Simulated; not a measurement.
**C$_{3}$H$_{2}$F$_{4}$: density, localisation and related maps**

```yaml
atoms:
  - { symbol: F, position_ang: [-1.1002, -1.8118, -0.1937] }
  - { symbol: C, position_ang: [0.1071, -1.1352, -0.1877] }
  - { symbol: C, position_ang: [-0.0194, 0.1704, 0.4842] }
  - { symbol: F, position_ang: [-0.1464, 0.1463, 1.8160] }
  - { symbol: C, position_ang: [-0.0117, 1.3476, -0.1257] }
  - { symbol: F, position_ang: [0.0987, 1.4954, -1.4235] }
  - { symbol: F, position_ang: [-0.1028, 2.4970, 0.4853] }
  - { symbol: H, position_ang: [0.4335, -0.9983, -1.2200] }
  - { symbol: H, position_ang: [0.8299, -1.7577, 0.3481] }
```

Geometry: PBE0-D4/def2-TZVP.

These are results of RKS PBE0-D4/def2-TZVPP, not measurements.

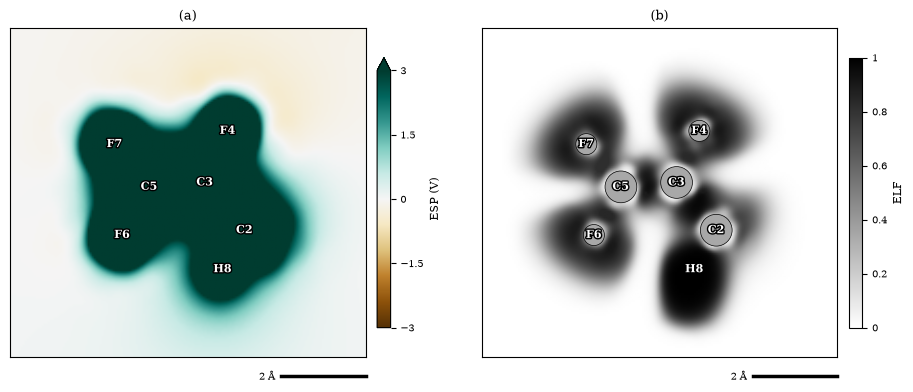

Figure 1. (a) electrostatic potential; (b) ELF on the plane of atoms F4, C3 and C5. Grey discs cover the atomic cores in the ELF map.

### What do the fields say about this system?

Atoms in the plane: C, F and H. C–F (1.31 Å): the ELF peaks at about 0.80 between the atoms; a polar covalent bond. C–C (1.33 Å): the ELF peaks at about 0.95 between the atoms; a short, multiple covalent bond. C–H (1.09 Å): the ELF climbs to about 1 towards the hydrogen, as it does in any bond to H: an ordinary covalent bond to hydrogen. C–C (1.47 Å): the ELF peaks at about 0.95 between the atoms (a covalent bond). The ELF also peaks beside F6, F7 and F4, away from the bonds: lone-pair regions. In this plane, outside the dense part of the molecule, the potential is most negative (−0.5 V) near F4.

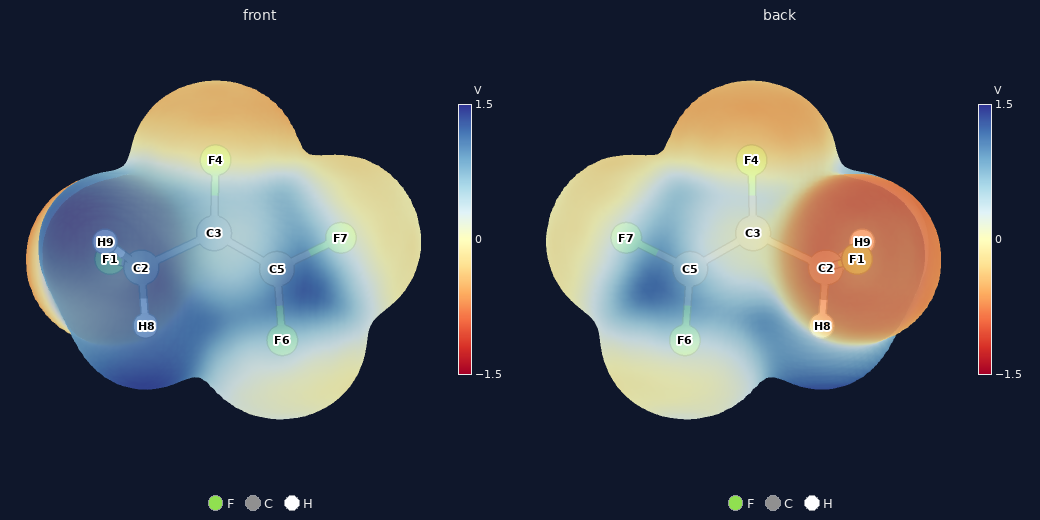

Figure 2. The molecular electrostatic potential painted on the density surface at 0.002 e/bohr³, seen from the front and from behind; red is negative and blue positive.

### Where is the surface potential most negative and most positive?

The most negative region (about −0.9 V) lies over F1, the most positive (about +1.4 V) over H8 and H9.

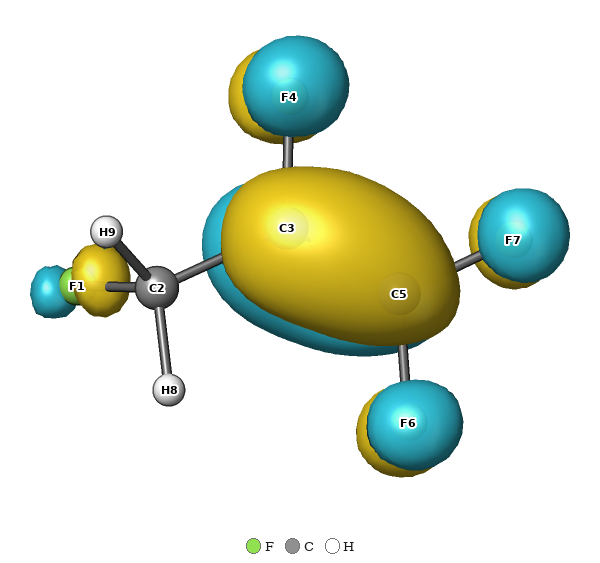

Figure 3. The HOMO at ±0.15 Å⁻³ᐟ² (yellow and cyan are the two phases), seen across its widest extent.

### What is the character of this orbital?

Its weight (Hirshfeld) is mainly on C3 (about 35 %), C5 (about 30 %), F4 (about 15 %), F7 (about 10 %) and F6 (about 10 %); π-bonding across C3–C5. Its energy is −7.77 eV.

Run time: a run of the PBE0-D4/def2-TZVPP single point behind this (9 atoms in its input) took 2.7 s on 4 threads of Arm Neoverse V2. Launch command: `dft run in.yaml --threads 4 --pin off --events-out ev --progress --plain --max-ram 10444MiB`. The host was shared with other jobs. The program was a development build.
